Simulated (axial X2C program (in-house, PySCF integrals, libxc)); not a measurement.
**Relativistic diatomic calculation, with input and output: HgSi⁺**

System: HgSi⁺, single determinant with M_S = 1/2 and |Λ| = 1.
Method: r2SCAN0, spin-free X2C-1e, Hg dyall-cv3z, Si dyall-v3z (cores contracted) (axial X2C program (in-house, PySCF integrals, libxc)).

Input:
```
{"zs": [80, 14], "q": 1, "bas": ["dyall-cv3z", "dyall-v3z"], "levels": ["PBE0", "HF", "r2SCAN0"], "cc": true, "r0": 2.49, "thr": -2.0, "nmax": 90, "npts": 10, "nst": 2, "ntry": 6}
```

The line is the task of a batch: nuclear charges, charge, bases, the levels to run, a first guess of the distance and further settings. This report covers r2SCAN0 without spin-orbit coupling. The log is that of the reference distance 2.557 Å.

Hardware: 1 thread of INTEL XEON PLATINUM @ 2.10GHz (Emerald Rapids), 24 GiB of memory available, shared host.

Launched within a batch (the task file carries these settings):
```bash
python <driver script> task.json out
```

Log:
```
spin-free X2C-1e  r2SCAN0
basis functions 224  fitting functions 1151  grid points 5081
iter        total energy     max residual
   1     -19915.532439449     5.89e-01
   2     -19915.536484456     3.23e-03
   3     -19915.536614519     1.44e-02
   4     -19915.536632521     1.54e-03
   5     -19915.536638068     3.79e-03
   6     -19915.536641501     1.98e-03
   7     -19915.536642789     8.58e-04
   8     -19915.536642919     1.61e-04
   9     -19915.536642936     7.94e-05
  10     -19915.536642938     9.37e-06
converged
one-electron -27732.14166954  Coulomb 7983.52351194  exact exchange -98.12886637  xc functional -300.57627374  nuclear repulsion 231.78665476
```

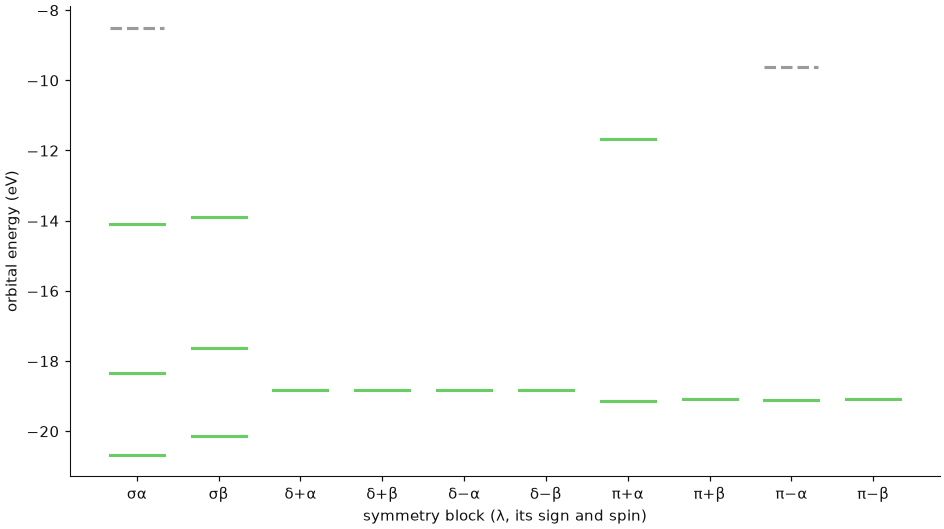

*Orbital energies near the frontier at 2.56 Å, filled (solid) and empty (dashed); a label such as π−α means λ = −1 and α spin.*

The highest filled orbital (π+α; 89 % Si p, 6 % Hg p) lies at −11.68 eV, the lowest empty one (π−α; 87 % Si p, 8 % Hg p) at −9.61 eV.

What the run reported:

- outcome: not converged in a step after the SCF shown
- largest ⟨S²⟩ along the curve: 0.75
- wall time: 14 s
- peak memory: 0.94 GiB

What went wrong:

The SCF whose log is shown converged, but a later step did not. The run therefore gave no full result.
